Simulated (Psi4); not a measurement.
## AlH$_{3}$SO: excited-state calculation

System: AlH$_{3}$SO, SMILES [OH][AlH][SH].
Method: TDDFT (revB3LYP)/6-31+G**, RKS (Psi4 1.11).

The geometry comes from this level: PBE0-D4/def2-TZVP.

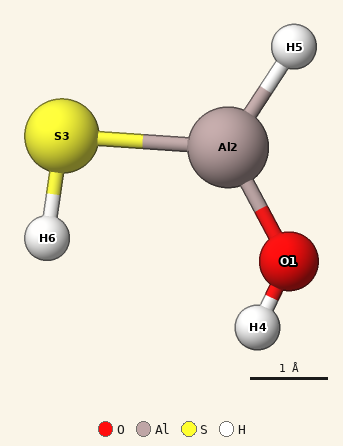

The structure (ball-and-stick view, seen on its broad side; atoms are numbered from 1 in the order of the input). Sticks mark near contacts. Bond lengths as drawn: Al–H 1.57 Å, Al–O 1.69 Å, Al–S 2.19 Å, H–O 0.95 Å and H–S 1.34 Å.

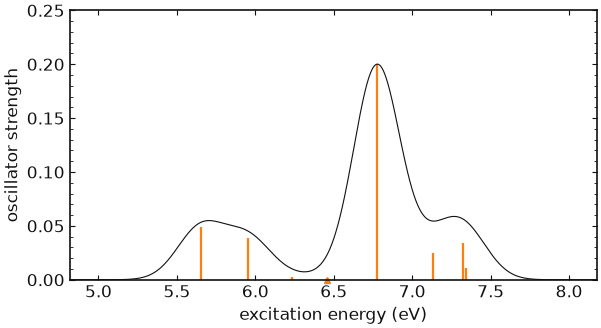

Computed excitations as sticks (degenerate states added up, dark ones marked on the axis), with a Gaussian envelope of 0.35 eV full width at half maximum, scaled to the tallest. Of the 8 states the lowest lies at 5.65 eV (f = 0.049); the strongest line is at 6.78 eV, or 183 nm (f = 0.200).

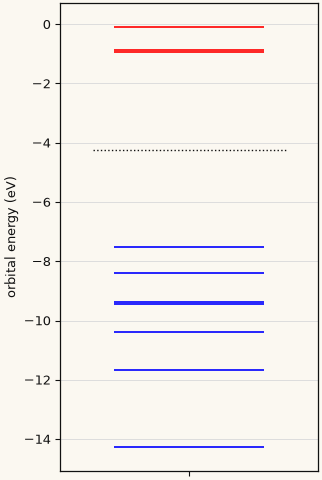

Orbital energies near the frontier; the dotted line parts filled from empty levels, and levels within 0.02 eV of each other stand side by side. Highest filled −7.53 eV, lowest empty −0.93 eV, 6.60 eV apart.

These pictures come from the run below.

### Input (job.py)
```python
import psi4

psi4.set_memory('1600 MB')
psi4.set_num_threads(1)
psi4.core.set_output_file('alh3os.out', False)

mol = psi4.geometry("""
0 1
O     -1.108900    -0.531100    -0.885000
Al     0.267100     0.390800    -0.551000
S      1.228200     0.385700     1.412200
H     -1.564400    -1.105800    -0.273700
H      0.868700     1.276400    -1.698100
H      0.351400    -0.480000     1.949300
symmetry c1
""")

psi4.set_options({
    'basis': '6-31+G**',
    'scf_type': 'mem_df',
    'tdscf_states': 8,
    'tdscf_tda': False,
    'e_convergence': 0.0001,
})

energy_value, wavefunction = psi4.energy('td-revb3lyp', molecule=mol, return_wfn=True)
print('E =', round(energy_value, 9))
```

Run as:
```bash
python job.py
```

### Output
```
=> Loading Basis Set <=

    Name: 6-31+G**
    Role: ORBITAL
    Keyword: BASIS

         ---------------------------------------------------------
                                   SCF
                              RKS Reference
                        1 Threads,   1525 MiB Core
         ---------------------------------------------------------

  ==> Geometry <==

    Molecular point group: c1
    Full point group: C1

    Geometry (in Angstrom), charge = 0, multiplicity = 1:

       Center              X                  Y                   Z               Mass
    ------------   -----------------  -----------------  -----------------  -----------------
         O           -1.473019324738    -0.711540324663    -1.091560762845    15.994914619570
         AL          -0.097019324738     0.210359675337    -0.757560762845    26.981538530000
         S            0.864080675262     0.205259675337     1.205639237155    31.972071174400
         H           -1.928519324738    -1.286240324663    -0.480260762845     1.007825032230
         H            0.504580675262     1.095959675337    -1.904660762845     1.007825032230
         H           -0.012719324738    -0.660440324663     1.742739237155     1.007825032230

  Running in c1 symmetry.

  Rotational constants: A =      0.77369  B =      0.11791  C =      0.10232 [cm^-1]
  Rotational constants: A =  23194.55753  B =   3534.87121  C =   3067.39740 [MHz]
  Nuclear repulsion =  131.686377877149908

  Charge       = 0
  Multiplicity = 1
  Electrons    = 40
  Nalpha       = 20
  Nbeta        = 20

  ==> Algorithm <==

  SCF Algorithm Type is MEM_DF.
  DIIS enabled.
  MOM disabled.
  Fractional occupation disabled.
  Guess Type is SAD.
  Energy threshold   = 1.00e-04
  Density threshold  = 1.00e-06
  Integral threshold = 1.00e-12

  ==> Primary Basis <==

  Basis Set: 6-31+G**
    Blend: 6-31+G**
    Number of shells: 37
    Number of basis functions: 80
    Number of Cartesian functions: 80
    Spherical Harmonics?: false
    Max angular momentum: 2

  ==> DFT Potential <==

   => LibXC <=

    Version 7.1.2

   => Composite Functional: REVB3LYP <=

    revB3LYP Hyb-GGA Exchange-Correlation Functional

    Deriv               =              1
    GGA                 =           TRUE
    Meta                =          FALSE

    Exchange Hybrid     =           TRUE
    MP2 Hybrid          =          FALSE

   => Exchange Functionals <=

    0.1300   Slater exchange
    0.6700         Becke 88

   => Exact (HF) Exchange <=

    0.2000               HF

   => Correlation Functionals <=

    0.1600   Vosko, Wilk & Nusair (VWN5_RPA)
    0.8400   Lee, Yang & Parr

   => LibXC Density Thresholds  <==

    XC_HYB_GGA_XC_REVB3LYP:  1.00E-15

   => Molecular Quadrature <=

    Radial Scheme          =       TREUTLER
    Pruning Scheme         =           NONE
    Nuclear Scheme         =       TREUTLER

    Blocking Scheme        =         OCTREE
    BS radius alpha        =              1
    Pruning alpha          =              1
    Radial Points          =             75
    Spherical Points       =            302
    Total Points           =         131639
    Total Blocks           =           1055
    Max Points             =            256
    Max Functions          =             79
    Weights Tolerance      =       1.00E-15

   => Loading Basis Set <=

    Name: (6-31+G** AUX)
    Role: JKFIT
    Keyword: DF_BASIS_SCF

  ==> Integral Setup <==

  DFHelper Memory: AOs need 0.026 GiB; user supplied 0.869 GiB.
  SCF_SUBTYPE=INCORE selected. In-core MEM_DF algorithm will be used.
  Using in-core AOs.

  ==> MemDFJK: Density-Fitted J/K Matrices <==

    J tasked:                   Yes
    K tasked:                   Yes
    wK tasked:                   No
    Memory [MiB]:               889
    Algorithm:                 Core
    Schwarz Cutoff:           1E-12
    Mask sparsity (%):       1.5625
    Fitting Condition:        1E-10

   => Auxiliary Basis Set <=

  Basis Set: (6-31+G** AUX)
    Blend: HEAVY-AUG-CC-PVDZ-JKFIT
    Number of shells: 135
    Number of basis functions: 476
    Number of Cartesian functions: 476
    Spherical Harmonics?: false
    Max angular momentum: 3

  Cached 100.0% of DFT collocation blocks in 0.249 [GiB].

  Minimum eigenvalue in the overlap matrix is 2.1320846130E-03.
  Reciprocal condition number of the overlap matrix is 2.7411731773E-04.
    Using symmetric orthogonalization.

  ==> Pre-Iterations <==

  SCF Guess: Superposition of Atomic Densities via on-the-fly atomic UHF (no occupation information).

   -------------------------
    Irrep   Nso     Nmo
   -------------------------
     A         80      80
   -------------------------
    Total      80      80
   -------------------------

  ==> Iterations <==

                           Total Energy        Delta E     RMS |[F,P]|

   @DF-RKS iter SAD:  -716.87994939928569   -7.16880e+02   0.00000e+00
   @DF-RKS iter   1:  -717.17584503091405   -2.95896e-01   1.04654e-02 ADIIS/DIIS
   @DF-RKS iter   2:  -716.26343692308433    9.12408e-01   2.03817e-02 ADIIS/DIIS
   @DF-RKS iter   3:  -717.45219206001047   -1.18876e+00   2.11665e-03 ADIIS/DIIS
   @DF-RKS iter   4:  -717.46697735531370   -1.47853e-02   1.02206e-03 ADIIS/DIIS
   @DF-RKS iter   5:  -717.47110662538478   -4.12927e-03   1.67433e-04 ADIIS/DIIS
   @DF-RKS iter   6:  -717.47121191050394   -1.05285e-04   4.72419e-05 DIIS
   @DF-RKS iter   7:  -717.47122057105616   -8.66055e-06   9.40523e-06 DIIS
   @DF-RKS iter   8:  -717.47122088876688   -3.17711e-07   1.42088e-06 DIIS
   @DF-RKS iter   9:  -717.47122089568199   -6.91512e-09   3.13782e-07 DIIS
  Energy and wave function converged.

  ==> Post-Iterations <==

   Electrons on quadrature grid:
      Ntotal   =   40.0000084431 ; deviation = 8.443e-06

    Orbital Energies [Eh]
    ---------------------

    Doubly Occupied:

       1A    -88.854124     2A    -56.053135     3A    -19.147408
       4A     -7.938864     5A     -5.904242     6A     -5.899924
       7A     -5.896992     8A     -4.157149     9A     -2.714692
      10A     -2.710483    11A     -2.708301    12A     -0.993135
      13A     -0.730742    14A     -0.524727    15A     -0.429190
      16A     -0.381330    17A     -0.347501    18A     -0.343933
      19A     -0.309023    20A     -0.276665

    Virtual:

      21A     -0.034169    22A     -0.031673    23A     -0.003305
      24A      0.021503    25A      0.028383    26A      0.048705
      27A      0.058513    28A      0.074089    29A      0.079150
      30A      0.087402    31A      0.087795    32A      0.128618
      33A      0.134681    34A      0.156094    35A      0.184936
      36A      0.221969    37A      0.248407    38A      0.259323
      39A      0.295686    40A      0.315172    41A      0.345783
      42A      0.367671    43A      0.425825    44A      0.447917
      45A      0.508964    46A      0.510326    47A      0.532062
      48A      0.572764    49A      0.589586    50A      0.649867
      51A      0.740565    52A      0.741957    53A      0.793994
      54A      0.848145    55A      0.872741    56A      1.002152
      57A      1.109458    58A      1.135237    59A      1.164287
      60A      1.195333    61A      1.210053    62A      1.316349
      63A      1.547233    64A      1.604324    65A      1.778579
      66A      1.899503    67A      2.031884    68A      2.073090
      69A      2.126583    70A      2.130670    71A      2.179252
      72A      2.400937    73A      2.449409    74A      2.590146
      75A      2.641077    76A      2.729725    77A      2.778518
      78A      3.434083    79A      3.964247    80A      4.204310

    Final Occupation by Irrep:
              A
    DOCC [    20 ]
    NA   [    20 ]
    NB   [    20 ]

  @DF-RKS Final Energy:  -717.47122089568199

   => Energetics <=

    Nuclear Repulsion Energy =            131.6863778771499085
    One-Electron Energy =               -1254.8909609593138157
    Two-Electron Energy =                 449.0756654505273673
    DFT Exchange-Correlation Energy =     -43.3423032640454622
    Empirical Dispersion Energy =           0.0000000000000000
    VV10 Nonlocal Energy =                  0.0000000000000000
    Total Energy =                       -717.4712208956819950

Computation Completed

Properties will be evaluated at   0.000000,   0.000000,   0.000000 [a0]

Properties computed using the SCF density matrix

 Multipole Moments:

 ------------------------------------------------------------------------------------
     Multipole            Electronic (a.u.)      Nuclear  (a.u.)        Total (a.u.)
 ------------------------------------------------------------------------------------

 L = 1.  Multiply by 2.5417464519 to convert [e a0] to [Debye]
 Dipole X            :          0.8060335           -1.2411211           -0.4350875
 Dipole Y            :          0.5397894           -0.9906190           -0.4508296
 Dipole Z            :          0.1998772            0.1271209            0.3269981
 Magnitude           :                                                    0.7067363

 ------------------------------------------------------------------------------------

	total time  =          4 seconds =       0.07 minutes

******************************************************************************************
**********                               WARNING                                **********
**********       The names of excited state variables changed between 1.5       **********
**********     and 1.6. For a quick solution, remove the symmetry specifier     **********
**********   from the variable name. For full details, see 'Notes on Psivars'   **********
**********                        in the documentation.                         **********
******************************************************************************************

         ---------------------------------------------------------
                         TDSCF excitation energies
         ---------------------------------------------------------

  ==> Options <==

     Residual threshold  : 1.0000e-04
     Initial guess       : denominators
     Reference           : RHF
     Solver type         : RPA (Hamiltonian)

  ==> Requested Excitations <==

      8 singlet states with A symmetry

  ==> Seeking the lowest 8 singlet states with A symmetry

                        Generalized Hamiltonian Solver

  ==> Options <==

    Max number of iterations        = 60
    Eigenvector tolerance           = 1.0000e-04
    Max number of expansion vectors = 1600

  => Iterations <=
                              Max[D[value]]     Max[|R|]   # vectors
  HamiltonianSolver iter   1:   2.74305e-01  1.12858e-01     32
  HamiltonianSolver iter   2:   4.50550e-03  3.38050e-02     48
  HamiltonianSolver iter   3:   2.40130e-04  1.02888e-02     64
  HamiltonianSolver iter   4:   1.46105e-05  3.91789e-03     80
  HamiltonianSolver iter   5:   1.27616e-06  1.67464e-03     96
  HamiltonianSolver iter   6:   1.89448e-07  6.56211e-04    112
  HamiltonianSolver iter   7:   2.85029e-08  2.21107e-04    120
  HamiltonianSolver iter   8:   3.04343e-09  8.96362e-05    124      Converged

******************************************************************************************
**********                               WARNING                                **********
**********  Length-gauge rotatory strengths are **NOT** gauge-origin invariant  **********
******************************************************************************************

                                    Excitation Energy         Total Energy        Oscillator Strength             Rotatory Strength
     #   Sym: GS->ES (Trans)        au              eV              au          au (length)    au (velocity)    au (length)    au (velocity)
    ---- -------------------- --------------- --------------- --------------- --------------- --------------- --------------- ---------------
     1        A->A (1 A)       0.20768         5.65137        -717.26354       0.0485          0.0467          0.0001          0.0002
     2        A->A (1 A)       0.21869         5.95093        -717.25253       0.0389          0.0191         -0.0010         -0.0011
     3        A->A (1 A)       0.22917         6.23602        -717.24205       0.0029          0.0073          0.0009          0.0008
     4        A->A (1 A)       0.23735         6.45873        -717.23387       0.0021          0.0033          0.0007          0.0007
     5        A->A (1 A)       0.24900         6.77577        -717.22222       0.2001          0.1929         -0.0007         -0.0008
     6        A->A (1 A)       0.26222         7.13529        -717.20900       0.0248          0.0198         -0.0001         -0.0001
     7        A->A (1 A)       0.26922         7.32585        -717.20200       0.0343          0.0391         -0.0003         -0.0002
     8        A->A (1 A)       0.26985         7.34298        -717.20137       0.0113          0.0140         -0.0000         -0.0001

Contributing excitations and de-excitations
Only contributions with abs(coeff) > 1.00e-01 will be printed:

Excited State    1 (1 A):   0.20768 au   219.39 nm f = 0.0485
  Sums of squares: Xssq =  1.000374e+00; Yssq =  3.744944e-04; Xssq - Yssq =  1.000000e+00
     20a  ->  21a    -0.992682 (98.542%)

Excited State    2 (1 A):   0.21869 au   208.34 nm f = 0.0389
  Sums of squares: Xssq =  1.002460e+00; Yssq =  2.459535e-03; Xssq - Yssq =  1.000000e+00
     19a  ->  21a     0.284307 ( 8.083%)
     19a  ->  24a    -0.103824 ( 1.078%)
     20a  ->  22a    -0.941530 (88.648%)

Excited State    3 (1 A):   0.22917 au   198.82 nm f = 0.0029
  Sums of squares: Xssq =  1.000441e+00; Yssq =  4.409900e-04; Xssq - Yssq =  1.000000e+00
     19a  ->  22a     0.198707 ( 3.948%)
     20a  ->  23a    -0.942513 (88.833%)
     20a  ->  24a     0.245435 ( 6.024%)

Excited State    4 (1 A):   0.23735 au   191.96 nm f = 0.0021
  Sums of squares: Xssq =  1.000576e+00; Yssq =  5.756323e-04; Xssq - Yssq =  1.000000e+00
     19a  ->  22a    -0.974918 (95.047%)
     20a  ->  23a    -0.190131 ( 3.615%)

Excited State    5 (1 A):   0.24900 au   182.98 nm f = 0.2001
  Sums of squares: Xssq =  1.002388e+00; Yssq =  2.388057e-03; Xssq - Yssq =  1.000000e+00
     19a  ->  21a     0.932032 (86.868%)
     19a  ->  23a    -0.137512 ( 1.891%)
     19a  ->  24a     0.116951 ( 1.368%)
     20a  ->  22a     0.251252 ( 6.313%)

Excited State    6 (1 A):   0.26222 au   173.76 nm f = 0.0248
  Sums of squares: Xssq =  1.000183e+00; Yssq =  1.832108e-04; Xssq - Yssq =  1.000000e+00
     17a  ->  22a     0.124503 ( 1.550%)
     20a  ->  23a     0.250356 ( 6.268%)
     20a  ->  24a     0.948435 (89.953%)

Excited State    7 (1 A):   0.26922 au   169.24 nm f = 0.0343
  Sums of squares: Xssq =  1.000327e+00; Yssq =  3.266339e-04; Xssq - Yssq =  1.000000e+00
     17a  ->  22a     0.319634 (10.217%)
     18a  ->  21a     0.929986 (86.487%)
     18a  ->  23a     0.133618 ( 1.785%)

Excited State    8 (1 A):   0.26985 au   168.85 nm f = 0.0113
  Sums of squares: Xssq =  1.001390e+00; Yssq =  1.390252e-03; Xssq - Yssq =  1.000000e+00
     16a  ->  21a     0.128592 ( 1.654%)
     19a  ->  23a     0.968357 (93.771%)
     20a  ->  22a     0.107019 ( 1.145%)

******************************************************************************************
**********                               WARNING                                **********
**********       The names of excited state variables changed between 1.5       **********
**********     and 1.6. For a quick solution, remove the symmetry specifier     **********
**********   from the variable name. For full details, see 'Notes on Psivars'   **********
**********                        in the documentation.                         **********
******************************************************************************************
```

### Standard output
```
E = -717.471220896
```

### Results in brief

| quantity | value |
| --- | --- |
| outcome | converged |
| total energy | −717.471221 hartree |
| basis functions | 80 |
| HOMO | −7.53 eV |
| LUMO | −0.93 eV |
| dipole moment | 1.80 D |
| lowest excitation | 5.65 eV |
| hardware | 1 thread of AMD EPYC (Zen 3), 192 GiB of memory available, shared host |
| wall time | 38 s |
| peak memory | 0.51 GiB |

### Notes

Settings chosen away from the usual ones: e_convergence set to 0.0001.
